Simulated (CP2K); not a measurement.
# C2H9NSi (SMILES CNC[SiH3]): GFN1-xTB

What is the energy difference between two shapes of C2H9NSi at GFN1-xTB? 

The calculation is run with CP2K 2026.2.

1 further run of the same task is left out (set aside as unsound or not needed).

### Step 1. The molecule

C2H9NSi: 13 atoms, total charge 0, spin state singlet. As SMILES, `CNC[SiH3]`. The shape is that of a GFN2-xTB optimisation. This is one conformer, not always the lowest.

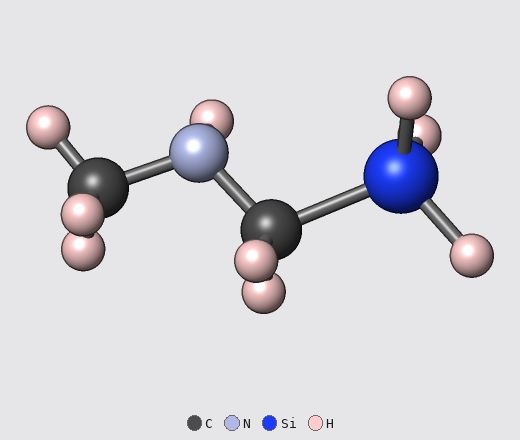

The structure, seen from a chosen angle (carbon dark grey, nitrogen light blue, silicon blue, hydrogen pink).

### Step 2. Energy and forces at GFN1-xTB

Contents of molecule.inp:

```
&GLOBAL
  PROJECT molecule
  RUN_TYPE ENERGY_FORCE
  PRINT_LEVEL MEDIUM
&END

&FORCE_EVAL
  METHOD QUICKSTEP
  &DFT
    &QS
      METHOD XTB
      EPS_DEFAULT 1.0E-10
      &XTB
        GFN_TYPE 1
        CHECK_ATOMIC_CHARGES F
      &END
    &END
    # cluster boundary conditions
    &POISSON
      PERIODIC NONE
      POISSON_SOLVER ANALYTIC
    &END
    &SCF
      SCF_GUESS ATOMIC
      EPS_SCF 1.0E-06
      MAX_SCF 30
      &OT
        MINIMIZER DIIS
        PRECONDITIONER FULL_ALL
      &END
      &OUTER_SCF
        EPS_SCF 1.0E-06
        MAX_SCF 8
      &END
    &END
    # extra output
    &PRINT
      &MOMENTS
        PERIODIC F
        REFERENCE COM
        MAX_MOMENT 1
      &END
      &MO_CUBES
        NLUMO 1
        NHOMO -1
        WRITE_CUBE F
      &END
      &HIRSHFELD OFF
      &END
    &END
  &END
  # atoms, cell and kinds
  &SUBSYS
    # box in angstrom
    &CELL
      ABC 11.7 13 10.6
      PERIODIC NONE
    &END
    &COORD
      UNIT bohr
      C     -1.6378445     3.4478620     0.2247451
      N     -1.3571824     0.7368231     0.4546114
      C      1.0213025    -0.1929977    -0.5518945
      Si     1.1849717    -3.7724414    -0.2380866
      H     -3.4208767     4.0193908     1.0782777
      H     -0.0927289     4.5213209     1.1190391
      H     -1.6803067     3.9367719    -1.7780811
      H     -1.5058661     0.2355733     2.3017620
      H      2.6679909     0.7209305     0.3498639
      H      1.0907121     0.3416058    -2.5480500
      H      3.5866435    -4.6427925    -1.3064244
      H     -0.9513448    -4.9149698    -1.5575312
      H      1.0945294    -4.4370958     2.4517874
    &END
    &TOPOLOGY
      &CENTER_COORDINATES
      &END
    &END
  &END
  &PRINT
    &FORCES ON
    &END
  &END
&END
```

On the command line:

```
$ OMP_NUM_THREADS=1 cp2k.psmp molecule.inp > molecule.out
```

What it wrote:

```text
CP2K| version string:                                       CP2K version 2026.2
 CP2K| Input file name                                              molecule.inp

 GLOBAL| Basis set file name                                           BASIS_SET
 GLOBAL| Potential file name                                           POTENTIAL
 GLOBAL| Coordinate file name                                      __STD_INPUT__
 GLOBAL| Method name                                                        CP2K
 GLOBAL| Project name                                                   molecule
 GLOBAL| Run type                                                   ENERGY_FORCE
 GLOBAL| FFT library                                                       FFTW3
 GLOBAL| Diagonalization library                                       ScaLAPACK
 GLOBAL| Global print level                                               MEDIUM
 GLOBAL| Total number of message passing processes                             1
 GLOBAL| Number of threads for this process                                    1
 GLOBAL| CPU model name                                                  UNKNOWN

 CELL| Volume [angstrom^3]:                                          1612.260000
 CELL| Vector a [angstrom]:      11.700     0.000     0.000   |a| =    11.700000
 CELL| Vector b [angstrom]:       0.000    13.000     0.000   |b| =    13.000000
 CELL| Vector c [angstrom]:       0.000     0.000    10.600   |c| =    10.600000
 CELL| Angle (b,c), alpha [degree]:                                    90.000000
 CELL| Angle (a,c), beta  [degree]:                                    90.000000
 CELL| Angle (a,b), gamma [degree]:                                    90.000000
 CELL| Numerically orthorhombic:                                             YES
 CELL| Periodicity                                                          NONE

 GENERATE|  Preliminary Number of Bonds generated:                             0
 GENERATE|  Achieved consistency in connectivity generation.

 xTB| Parameter file                                             xTB1_parameters
 xTB| Basis expansion STO-NG                                                   6
 xTB| Basis expansion STO-NG for Hydrogen                                      4
 xTB| Repulsive pair potential accuracy                               0.1000E-09
 xTB| Repulsive enhancement factor                                      0.000000
 xTB| Halogen interaction potential                                            T
 xTB| Halogen interaction potential cutoff radius                         20.000
 xTB| Nonbonded interactions                                                   F
 xTB| vdW potential type:                                              DFTD3(BJ)
 xTB| D3 Dispersion: Parameter                                         dftd3.dat
 xTB| Huckel constants ks kp kd                        1.850     2.250     2.000
 xTB| Huckel constants ksp k2sh                                  2.080     2.850
 xTB| Mataga-Nishimoto exponent                                            2.000
 xTB| Repulsion potential exponent                                         1.500
 xTB| Coordination number scaling kcn(s) kcn(p) kc     0.006    -0.003    -0.005
 xTB| Electronegativity scaling                                           -0.007
 xTB| Halogen potential scaling kxr kx2                          1.300     0.440
 xTB| SCC mixer:                                                       AUTO
 xTB| tblite accuracy:                                                 1.000E+00
 xTB| tblite SCC mixer damping:                                            0.400
 xTB| tblite SCC mixer iterations:                                           250
 xTB| tblite SCC mixer memory:                                               250
 xTB| tblite SCC mixer solver:                                         GVD
 xTB| tblite SCC mixer omega0:                                         1.000E-02
 xTB| tblite SCC mixer min weight:                                     1.000E+00
 xTB| tblite SCC mixer max weight:                                     1.000E+05
 xTB| tblite SCC mixer weight factor:                                  1.000E-02

 vdW POTENTIAL|                                                   Pair Potential
 vdW POTENTIAL|          DFT-D3 (Version 3.1)
 vdW POTENTIAL|          Potential Form: S. Grimme et al, JCP 132: 154104 (2010)
 vdW POTENTIAL|          BJ Damping: S. Grimme et al, JCC 32: 1456 (2011)
 vdW POTENTIAL|          Cutoff Radius [Bohr]:                             15.00
 vdW POTENTIAL|          s6 Scaling Factor:                               1.0000
 vdW POTENTIAL|          a1 Damping Factor:                               0.6300
 vdW POTENTIAL|          s8 Scaling Factor:                               2.4000
 vdW POTENTIAL|          a2 Damping Factor:                               5.0000
 vdW POTENTIAL|          Cutoff for CN calculation:                   0.1000E-05

 ATOMIC KIND INFORMATION

  1. Atomic kind: C                                     Number of atoms:       2

     Orbital Basis Set                                             Carbon_STO-6G

       Number of orbital shell sets:                                           2
       Number of orbital shells:                                               2
       Number of primitive Cartesian functions:                               12
       Number of Cartesian basis functions:                                    4
       Number of spherical basis functions:                                    4
       Norm type:                                                              2

[... 112 lines left out ...]
 Number of orbital functions:                                                 39
 Number of independent orbital functions:                                     39

 SCF WAVEFUNCTION OPTIMIZATION

  ----------------------------------- OT ---------------------------------------
  Minimizer      : DIIS                : direct inversion
                                         in the iterative subspace
                                         using   7 DIIS vectors
                                         safer DIIS on
  Preconditioner : FULL_ALL            : diagonalization, state selective
  Precond_solver : DEFAULT
  stepsize       :    0.15000000                  energy_gap     :    0.08000000
  eps_taylor     :   0.10000E-15                  max_taylor     :             4
  ----------------------------------- OT ---------------------------------------

  Step     Update method      Time    Convergence         Total energy    Change
  ------------------------------------------------------------------------------
     1 OT DIIS     0.15E+00    0.0     0.03915166       -14.0790448283 -1.41E+01
     2 OT DIIS     0.15E+00    0.0     0.02346669       -14.1075615394 -2.85E-02
     3 OT DIIS     0.15E+00    0.0     0.00476152       -14.1186886404 -1.11E-02
[... 5 lines of this table left out ...]
     9 OT DIIS     0.15E+00    0.0     0.00000054       -14.1192906066 -2.54E-10

  *** SCF run converged in     9 steps ***

  Core Hamiltonian energy:                                    -14.28870140622997
  Repulsive potential energy:                                   0.15496874541435
  Electronic energy:                                            0.01783219769942
  DFTB3 3rd order energy:                                       0.00056948909602
  Dispersion energy:                                           -0.00395963253180
  Correction for halogen bonding:                               0.00000000000000

  Total energy:                                               -14.11929060655197

  outer SCF iter =    1 RMS gradient =   0.54E-06 energy =        -14.1192906066
  outer SCF loop converged in   1 iterations or    9 steps

 MULLIKEN POPULATION ANALYSIS

  # Atom   Element   Kind        Atomic population                    Net charge
       1     C          1                 3.939406                      0.060594
       3     C          1                 4.008123                     -0.008123
       2     N          2                 5.392714                     -0.392714
[... 9 lines of this table left out ...]
      13     H          4                 1.072699                     -0.072699
 # Total charge                          26.000000                     -0.000000

 TB_DIPOLE| Dipole type                                             non-periodic
 TB_DIPOLE| Ref. Point [Bohr]      11.07390693      11.72513037      10.00865628
 TB_DIPOLE| Moment [a.u.]           0.14552315       0.29626148       0.13953554
 TB_DIPOLE| Moment [Debye]          0.36988293       0.75302151       0.35466394
 TB_DIPOLE| Derivative [a.u.]       0.00000000       0.00000000       0.00000000

 -------------------------------------------------------------------------------
 ----                             MULTIGRID INFO                            ----
 -------------------------------------------------------------------------------
 total grid count     :          3422              cutoff [a.u.]            1.00

 PW_GRID| Information for grid number                                          2
 PW_GRID| Cutoff [a.u.]                                                      1.0
 PW_GRID| spherical cutoff:                                                   NO
 PW_GRID|   Bounds   1             -4       4                Points:           9
 PW_GRID|   Bounds   2             -6       5                Points:          12
 PW_GRID|   Bounds   3             -4       4                Points:           9
 PW_GRID| Volume element (a.u.^3)   11.19         Volume (a.u.^3)     10880.0699
 PW_GRID| Grid span                                                    FULLSPACE

 POISSON| Solver                                                        ANALYTIC
 POISSON| Periodicity                                                       NONE

  Eigenvalues of the occupied subspace spin            1
 ---------------------------------------------
      -0.75075645     -0.64531064     -0.62224460     -0.60316117
      -0.55691855     -0.53375402     -0.52524859     -0.50852389
      -0.48443382     -0.47094137     -0.46933611     -0.43748751
      -0.39088005
 Fermi Energy [eV] :  -10.636387

 ENERGY| Total FORCE_EVAL ( QS ) energy [hartree]            -14.119290606568564

 FORCES| Atomic forces [hartree/bohr]
 FORCES|   Atom     x               y               z               |f|
 FORCES|      1  1.61359263E-03  9.23964323E-03 -2.88170859E-03   9.81218287E-03
 FORCES|      2 -1.45177727E-02 -5.62723999E-03  5.83933854E-03   1.66291741E-02
 FORCES|      3  1.44594958E-02 -1.22591657E-02 -3.35411594E-03   1.92513442E-02
[... 10 lines of this table left out ...]
 FORCES| Sum     1.49999371E-16  1.32381085E-16 -4.20670443E-16
 FORCES| Total atomic force                                       4.65819906E-16

 MEMORY| Estimated peak process memory [MiB]                                 156

 -------------------------------------------------------------------------------
 ----                             MULTIGRID INFO                            ----
 -------------------------------------------------------------------------------
 total grid count     :         16264              cutoff [a.u.]            1.00

 -------------------------------------------------------------------------------
 -                                                                             -
 -                                T I M I N G                                  -
 -                                                                             -
 -------------------------------------------------------------------------------
 SUBROUTINE                       CALLS  ASD         SELF TIME        TOTAL TIME
                                MAXIMUM       AVERAGE  MAXIMUM  AVERAGE  MAXIMUM
 CP2K                                 1  1.0    0.007    0.007    0.279    0.279
 qs_forces                            1  2.0    0.000    0.000    0.160    0.160
 qs_energies                          1  3.0    0.000    0.000    0.155    0.155
 scf_env_do_scf                       1  4.0    0.000    0.000    0.132    0.132
 scf_env_do_scf_inner_loop            9  5.0    0.001    0.001    0.123    0.123
 qs_scf_new_mos                       9  6.0    0.000    0.000    0.114    0.114
 qs_scf_loop_do_ot                    9  7.0    0.000    0.000    0.113    0.113
 qs_init_subsys                       1  2.0    0.002    0.002    0.111    0.111
 ot_scf_mini                          9  8.0    0.000    0.000    0.109    0.109
 dbcsr_multiply_generic             273 11.2    0.007    0.007    0.107    0.107
 qs_dispersion_pairpot_init           1  3.0    0.098    0.098    0.098    0.098
 ot_mini                              9  9.0    0.000    0.000    0.078    0.078
 qs_ot_get_derivative                 9 10.0    0.000    0.000    0.065    0.065
 qs_ot_get_derivative_taylor          9 11.0    0.000    0.000    0.053    0.053
 make_m2s                           546 12.2    0.003    0.003    0.044    0.044
 -------------------------------------------------------------------------------

 -------------------------------------------------------------------------------
```

It took 0.68 s on 1 thread of Arm Neoverse N1, shared host; peak memory 0.15 GiB.

(Continued in part 2 of 2.)
